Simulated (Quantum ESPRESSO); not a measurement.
**Band extrema and thermoelectric coefficients of GaN**

How do electrons and holes move in GaN? Find the band edges, their curvature and the transport coefficients against doping.

Program: Quantum ESPRESSO 7.5. Level of theory: DFT PBEsol, scalar-relativistic, plane waves, GBRV ultrasoft pseudopotentials. Results are calculated unless marked as measured.

## Step 1: The structure

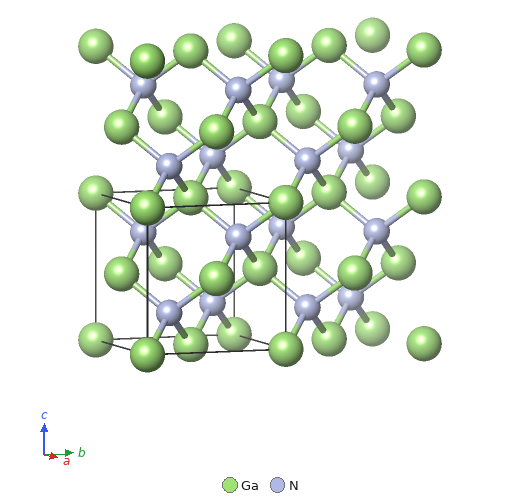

The starting structure, seen slightly off an axis (gallium green, nitrogen light blue). 1×2×2 cells are drawn. This picture shows the conventional cell, with its axes. Bonds to atoms that aren't drawn are left out. Some periodic images of atoms are drawn too.

## Step 2: A first look on a coarse mesh

A cheap first run: it tells metal from semiconductor and sets the mesh and the occupations of what follows.

The input, probe.in:

```
&CONTROL
  calculation = 'scf'
  prefix      = 'x'
  outdir      = './tmp'
  pseudo_dir  = './pseudo'
  tprnfor     = .true.
  tstress     = .true.
  verbosity   = 'high'
/
&SYSTEM
  ibrav       = 0
  nat         = 2
  ntyp        = 2
  ecutwfc     = 45.0
  ecutrho     = 270.0
  occupations = 'smearing'
  smearing    = 'gaussian'
  degauss     = 0.01
/
&ELECTRONS
  conv_thr         = 1.0d-07
  mixing_beta      = 0.7
  electron_maxstep = 100
/
ATOMIC_SPECIES
 Ga     69.7230  Ga.upf
 N      14.0070  N.upf
CELL_PARAMETERS angstrom
     0.000000000    2.250000000    2.250000000
     2.250000000    0.000000000    2.250000000
     2.250000000    2.250000000    0.000000000
ATOMIC_POSITIONS crystal
 Ga     0.000000000   0.000000000   0.000000000
 N      0.250000000   0.250000000   0.250000000
K_POINTS automatic
 8 8 8 0 0 0
```

Launch:

```sh
$ OMP_NUM_THREADS=1 mpirun -n 8 pw.x -nk 8 -in probe.in > probe.out
```

The log of the run:

```text
Program PWSCF v.7.5

     This program is part of the open-source Quantum ESPRESSO suite
     for quantum simulation of materials; please cite
         "P. Giannozzi et al., J. Phys.:Condens. Matter 21 395502 (2009);
         "P. Giannozzi et al., J. Phys.:Condens. Matter 29 465901 (2017);
         "P. Giannozzi et al., J. Chem. Phys. 152 154105 (2020);
     in publications or presentations arising from this work. More details at

     Message from routine setup:
     using ibrav=0 with symmetry is DISCOURAGED, use correct ibrav instead

     G-vector sticks info
     --------------------
     sticks:   dense  smooth     PW     G-vecs:    dense   smooth      PW
     Sum         673     439    151                11575     6231    1211

     Using Slab Decomposition

     bravais-lattice index     =            0
     lattice parameter (alat)  =       6.0131  a.u.
     unit-cell volume          =     153.7355 (a.u.)^3
     number of atoms/cell      =            2
     number of atomic types    =            2
     number of electrons       =        24.00
     number of Kohn-Sham states=           16
     kinetic-energy cutoff     =      45.0000  Ry
     charge density cutoff     =     270.0000  Ry
     scf convergence threshold =      1.0E-07
     mixing beta               =       0.7000
     number of iterations used =            8  plain     mixing
     Exchange-correlation= SLA  PW   PSX  PSC
                           (   1   4  10   8   0   0   0)

     celldm(1)=   6.013072  celldm(2)=   0.000000  celldm(3)=   0.000000
     celldm(4)=   0.000000  celldm(5)=   0.000000  celldm(6)=   0.000000

     crystal axes: (cart. coord. in units of alat)
               a(1) = (   0.000000   0.707107   0.707107 )
               a(2) = (   0.707107   0.000000   0.707107 )
               a(3) = (   0.707107   0.707107   0.000000 )

     reciprocal axes: (cart. coord. in units 2 pi/alat)
               b(1) = ( -0.707107  0.707107  0.707107 )
               b(2) = (  0.707107 -0.707107  0.707107 )
               b(3) = (  0.707107  0.707107 -0.707107 )

     PseudoPot. # 1 for Ga read from file:
     ./pseudo/Ga.upf
     Pseudo is Ultrasoft + core correction, Zval = 19.0
     Using radial grid of  871 points,  6 beta functions with:
                l(1) =   0
                l(2) =   0
                l(3) =   1
                l(4) =   1
                l(5) =   2
                l(6) =   2
     Q(r) pseudized with  8 coefficients,  rinner =    1.250   1.250   1.250
                                                       1.250   1.250

     PseudoPot. # 2 for N  read from file:
     ./pseudo/N.upf
     Pseudo is Ultrasoft + core correction, Zval =  5.0
     Using radial grid of  729 points,  4 beta functions with:
                l(1) =   0
                l(2) =   0
                l(3) =   1
                l(4) =   1
     Q(r) pseudized with  8 coefficients,  rinner =    0.900   0.900   0.900

     atomic species   valence    mass     pseudopotential
     Ga               19.00    69.72300     Ga( 1.00)
     N                 5.00    14.00700     N ( 1.00)

     24 Sym. Ops. (no inversion) found

                                    s                        frac. trans.

      isym =  1     identity

 cryst.   s( 1) = (     1          0          0      )
                  (     0          1          0      )
                  (     0          0          1      )

 cart.    s( 1) = (  1.0000000 -0.0000000  0.0000000 )
                  ( -0.0000000  1.0000000  0.0000000 )
                  ( -0.0000000  0.0000000  1.0000000 )

      isym =  2     180 deg rotation - cart. axis [0,0,1]

 cryst.   s( 2) = (     0          1         -1      )
                  (     1          0         -1      )
                  (     0          0         -1      )

 cart.    s( 2) = ( -1.0000000  0.0000000  0.0000000 )
                  (  0.0000000 -1.0000000  0.0000000 )
                  (  0.0000000 -0.0000000  1.0000000 )

      isym =  3     180 deg rotation - cart. axis [0,1,0]

 cryst.   s( 3) = (     0         -1          1      )
                  (     0         -1          0      )
                  (     1         -1          0      )

 cart.    s( 3) = ( -1.0000000 -0.0000000 -0.0000000 )
                  (  0.0000000  1.0000000 -0.0000000 )
                  (  0.0000000  0.0000000 -1.0000000 )

      isym =  4     180 deg rotation - cart. axis [1,0,0]

 cryst.   s( 4) = (    -1          0          0      )
                  (    -1          0          1      )
                  (    -1          1          0      )

 cart.    s( 4) = (  1.0000000  0.0000000 -0.0000000 )
                  ( -0.0000000 -1.0000000 -0.0000000 )
                  ( -0.0000000 -0.0000000 -1.0000000 )

      isym =  5     120 deg rotation - cart. axis [-1,-1,-1]

 cryst.   s( 5) = (     0          0          1      )
[...]
cart.    s( 5) = (  0.0000000  1.0000000 -0.0000000 )
[...]
isym =  6     120 deg rotation - cart. axis [-1,1,1]

 cryst.   s( 6) = (     1         -1          0      )
[...]
cart.    s( 6) = ( -0.0000000 -1.0000000 -0.0000000 )
[...]
isym =  7     120 deg rotation - cart. axis [1,1,-1]

 cryst.   s( 7) = (    -1          1          0      )
[...]
cart.    s( 7) = ( -0.0000000  1.0000000  0.0000000 )
[...]
isym =  8     120 deg rotation - cart. axis [1,-1,1]

 cryst.   s( 8) = (     0          0         -1      )
[...]
cart.    s( 8) = (  0.0000000 -1.0000000  0.0000000 )
[...]
isym =  9     120 deg rotation - cart. axis [1,1,1]

 cryst.   s( 9) = (     0          1          0      )
[...]
cart.    s( 9) = ( -0.0000000  0.0000000  1.0000000 )
[...]
isym = 10     120 deg rotation - cart. axis [-1,1,-1]

 cryst.   s(10) = (    -1          0          1      )
[...]
cart.    s(10) = (  0.0000000 -0.0000000  1.0000000 )
[...]
isym = 11     120 deg rotation - cart. axis [1,-1,-1]

 cryst.   s(11) = (     1          0         -1      )
[...]
cart.    s(11) = (  0.0000000  0.0000000 -1.0000000 )
[...]
isym = 12     120 deg rotation - cart. axis [-1,-1,1]

 cryst.   s(12) = (     0         -1          0      )
[...]
cart.    s(12) = ( -0.0000000 -0.0000000 -1.0000000 )
[...]
isym = 13     inv. 180 deg rotation - cart. axis [1,1,0]

[...]
occupation numbers
[...]
k =-0.2652-0.4419 0.4419 (   787 PWs)   bands (ev):

[...]
occupation numbers
[...]
k =-0.1768-0.3536 0.3536 (   784 PWs)   bands (ev):

[...]
occupation numbers
[...]
k =-0.0884-0.2652 0.2652 (   789 PWs)   bands (ev):

[...]
occupation numbers
[...]
k = 0.0000-0.1768 0.1768 (   799 PWs)   bands (ev):

[...]
occupation numbers
[...]
k = 0.3536 0.0000 0.0000 (   817 PWs)   bands (ev):

[...]
occupation numbers
[...]
k = 0.4419 0.0884-0.0884 (   786 PWs)   bands (ev):

[...]
occupation numbers
[...]
k =-0.1768-0.5303 0.5303 (   781 PWs)   bands (ev):

[...]
occupation numbers
[...]
k =-0.0884-0.4419 0.4419 (   782 PWs)   bands (ev):

[...]
occupation numbers
[...]
k = 0.0000-0.3536 0.3536 (   784 PWs)   bands (ev):

[...]
k = 0.5303-0.0000 0.0000 (   785 PWs)   bands (ev):

[...]
k =-0.0884-0.6187 0.6187 (   777 PWs)   bands (ev):

[...]
k = 0.0000-0.5303 0.5303 (   786 PWs)   bands (ev):

[...]
k =-0.7071 0.0000 0.0000 (   790 PWs)   bands (ev):

[...]
k = 0.3536 0.1768 0.0000 (   788 PWs)   bands (ev):

[...]
occupation numbers
[...]
k =-0.2652-0.4419 0.6187 (   786 PWs)   bands (ev):

[...]
occupation numbers
[...]
k =-0.1768-0.3536 0.5303 (   782 PWs)   bands (ev):

[...]
occupation numbers
[...]
k =-0.1768-0.5303 0.7071 (   772 PWs)   bands (ev):

[...]
occupation numbers
[...]
k =-0.0884-0.4419 0.6187 (   776 PWs)   bands (ev):

[...]
occupation numbers
[...]
k = 0.0000-0.3536 0.5303 (   779 PWs)   bands (ev):

[...]
occupation numbers
[...]
k =-0.7071 0.1768-0.0000 (   772 PWs)   bands (ev):

   -81.7248 -81.7247 -81.7245  -4.0570  -2.5283  -2.4017  -2.3267  -2.2562
    -0.4691   4.7514   7.4966   7.5322  15.2436  18.1939  22.1119  22.9998

     occupation numbers
     1.0000   1.0000   1.0000   1.0000   1.0000   1.0000   1.0000   1.0000
     1.0000   1.0000   1.0000   1.0000   0.0000   0.0000   0.0000   0.0000

          k =-0.7071 0.3536 0.0000 (   772 PWs)   bands (ev):

   -81.7247 -81.7247 -81.7246  -4.0557  -2.4923  -2.4646  -2.3051  -2.3019
    -0.3208   5.0006   7.0088   7.0532  16.8952  19.1679  20.9968  21.7197

     occupation numbers
     1.0000   1.0000   1.0000   1.0000   1.0000   1.0000   1.0000   1.0000
     1.0000   1.0000   1.0000   1.0000   0.0000   0.0000   0.0000   0.0000

     the Fermi energy is    11.5678 ev

!    total energy              =    -435.16894170 Ry
     estimated scf accuracy    <          3.9E-09 Ry
     smearing contrib. (-TS)   =      -0.00000000 Ry
     internal energy E=F+TS    =    -435.16894170 Ry

     The total energy is F=E-TS. E is the sum of the following terms:
     one-electron contribution =    -336.55094133 Ry
     hartree contribution      =     180.88503036 Ry
     xc contribution           =     -53.47091248 Ry
     ewald contribution        =    -226.03211826 Ry

     convergence has been achieved in   9 iterations

     Forces acting on atoms (cartesian axes, Ry/au):

     atom    1 type  1   force =    -0.00000000   -0.00000000   -0.00000000
     atom    2 type  2   force =     0.00000000    0.00000000    0.00000000
     The non-local contrib.  to forces
     atom    1 type  1   force =     0.00000000    0.00000000    0.00000000
     atom    2 type  2   force =     0.00000000    0.00000000   -0.00000000
     The ionic contribution  to forces
     atom    1 type  1   force =     0.00000000    0.00000000    0.00000000
     atom    2 type  2   force =     0.00000000   -0.00000000    0.00000000
     The local contribution  to forces
     atom    1 type  1   force =    -0.00000000   -0.00000000   -0.00000000
     atom    2 type  2   force =    -0.00000000   -0.00000000   -0.00000000
     The core correction contribution to forces
     atom    1 type  1   force =     0.00000000    0.00000000   -0.00000000
     atom    2 type  2   force =    -0.00000000   -0.00000000   -0.00000000
     The Hubbard contrib.    to forces
     atom    1 type  1   force =     0.00000000    0.00000000    0.00000000
     atom    2 type  2   force =     0.00000000    0.00000000    0.00000000
     The SCF correction term to forces
     atom    1 type  1   force =     0.00000000   -0.00000000    0.00000000
     atom    2 type  2   force =     0.00000000    0.00000000    0.00000000

     Total force =     0.000000     Total SCF correction =     0.000000

     Computing stress (Cartesian axis) and pressure

          total   stress  (Ry/bohr**3)                   (kbar)     P=       -7.87
  -0.00005353   0.00000000   0.00000000           -7.87        0.00        0.00
   0.00000000  -0.00005353   0.00000000            0.00       -7.87        0.00
   0.00000000   0.00000000  -0.00005353            0.00        0.00       -7.87

     kinetic stress (kbar)  21512.87     -0.00      0.00
                               -0.00  21512.87     -0.00
                                0.00     -0.00  21512.87

     local   stress (kbar)  -2540.10      0.00      0.00
                                0.00  -2540.10      0.00
                                0.00      0.00  -2540.10

     nonloc. stress (kbar)   9899.75      0.00      0.00
                                0.00   9899.75      0.00
                                0.00      0.00   9899.75

     hartree stress (kbar)  57694.56     -0.00      0.00
                               -0.00  57694.56      0.00
                                0.00      0.00  57694.56

     exc-cor stress (kbar)  -6678.77      0.00     -0.00
                                0.00  -6678.77     -0.00
                               -0.00     -0.00  -6678.77

     corecor stress (kbar)  -7801.64     -0.00      0.00
                               -0.00  -7801.64      0.00
                                0.00      0.00  -7801.64

     ewald   stress (kbar) -72094.55      0.00     -0.00
                                0.00 -72094.55     -0.00
                               -0.00     -0.00 -72094.55

     hubbard stress (kbar)      0.00      0.00      0.00
                                0.00      0.00      0.00
                                0.00      0.00      0.00

     DFT-D   stress (kbar)      0.00      0.00      0.00
[...]
XDM     stress (kbar)      0.00      0.00      0.00
[...]
dft-nl  stress (kbar)      0.00      0.00      0.00
                                0.00      0.00      0.00
                                0.00      0.00      0.00

     TS-vdW  stress (kbar)      0.00      0.00      0.00
                                0.00      0.00      0.00
                                0.00      0.00      0.00

     MDB     stress (kbar)      0.00      0.00      0.00
                                0.00      0.00      0.00
                                0.00      0.00      0.00

     3D-RISM stress (kbar)      0.00      0.00      0.00
                                0.00      0.00      0.00
                                0.00      0.00      0.00

     Writing all to output data dir ./tmp/x.save/ :
     XML data file, charge density, pseudopotentials, collected wavefunctions

   JOB DONE.
```

Run time: 2.8 s. Hardware: 8 MPI ranks of Arm Neoverse N1, shared host; peak memory 0.08 GiB; 21 s of CPU time.

This step gave:

```
free energy                  : -5920.7751 eV
energy per atom              : -2960.3875 eV
volume per atom              : 11.39 Å³
pressure                     : -0.787 GPa
gap on the ground-state mesh : 1.714 eV
```

The cell starts near rest (-0.8 GPa), and the mesh shows a gap of 1.71 eV.

(Part 1 of 5 ends here.)

[Launcher and loader lines and one remark on files are left out of these logs.]

[Logs are printed without paths, hosts, clocks, repeated set-up lines and the standing remarks that a program may print on its own settings, such as how far it seeks lower states.]

[Hosts, paths, dates, database ids (printed as entryN), source tags and the programs' standing remarks are cut or masked in the printed files.]
